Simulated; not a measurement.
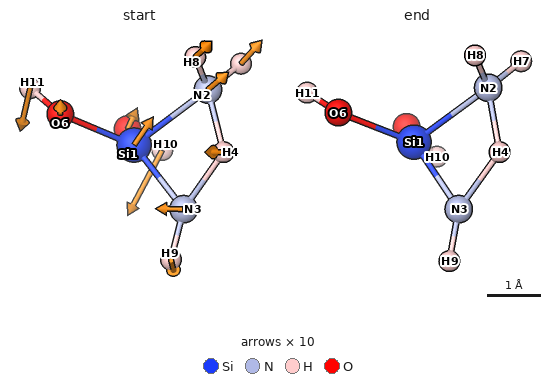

The structure of SiN$_{2}$H$_{6}$O$_{2}$ before (left) and after (right) a constrained relaxation, at one scale. The orange arrows give the displacements, magnified 10 times.

The picture is a ball-and-stick view, seen at a tilt.

The reaction that was planned forms N2–H4 and breaks Si1–N2, N3–H4 (atoms numbered from 1 in input order).

Theory: RKS PBE0-D4/def2-SVP. (held fixed: the distance between atoms 2 (N) and 4 (H), the distance between atoms 1 (Si) and 2 (N), the distance between atoms 3 (N) and 4 (H), counting from 1; force threshold 0.04 eV/Å; at most 150 steps)

What changed between the two?

Answer. Over 6 geometry steps the energy falls by 0.118 eV. The largest force component left free by the constraints goes from 1.1 to 0.035 eV/Å. An H atom moves most after the best rigid fit: 0.14 Å. By element the largest moves are H 0.14 Å, Si 0.07 Å, N 0.06 Å, O 0.05 Å. Among the contacts that change: O–Si 1.626 → 1.655 Å, O–Si 1.643 → 1.666 Å, N–Si 1.660 → 1.647 Å, H–N 1.009 → 1.019 Å. Bond angles that change, for instance: Si–N–H 129.7° → 135.6°, Si–N–H 75.5° → 71.6°, Si–O–H 117.0° → 113.0°.

The PBE0-D4/def2-SVP run behind this (11 atoms in its input) needed 8.5 s (wall time) on 8 threads of Arm Neoverse V1. The command was `dft run in.yaml --threads 8 --pin off --events-out ev --progress --plain --max-ram 19148MiB`. The host was shared, and the program was a development build.
